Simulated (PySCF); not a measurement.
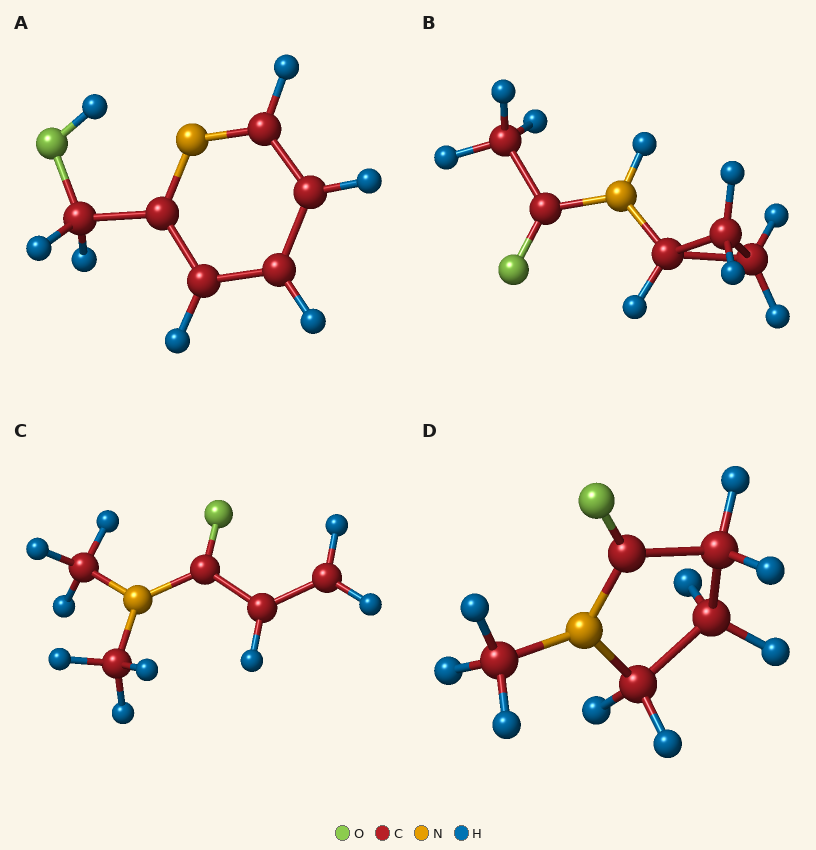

Source: calculation with PySCF.

```xyz
16
charge 0, multiplicity 1
C     2.1433   -0.0668    0.2900
N     0.7241   -0.0946    0.1039
C     0.0220    0.8432   -0.7372
C    -1.3936    0.2595   -0.8117
C    -1.5268   -0.5342    0.4833
C    -0.0965   -0.8950    0.8511
O     0.2689   -1.7091    1.6697
H     2.4811    0.9040    0.6941
H     2.6773   -0.2505   -0.6575
H     2.3984   -0.8587    1.0076
H     0.0288    1.8587   -0.2925
H     0.5003    0.9218   -1.7278
H    -1.4648   -0.4189   -1.6757
H    -2.1598    1.0363   -0.9382
H    -1.9358    0.0722    1.3092
H    -2.1446   -1.4391    0.4115
```

Question: Which picture belongs to the input above?

Answer: D. The file holds C5H9NO, `CN1CCCC1=O`.

Run times: 4 timed runs behind this (inputs of 15 to 16 atoms) took 24 to 74 s of wall time each, on one thread (processor not recorded).
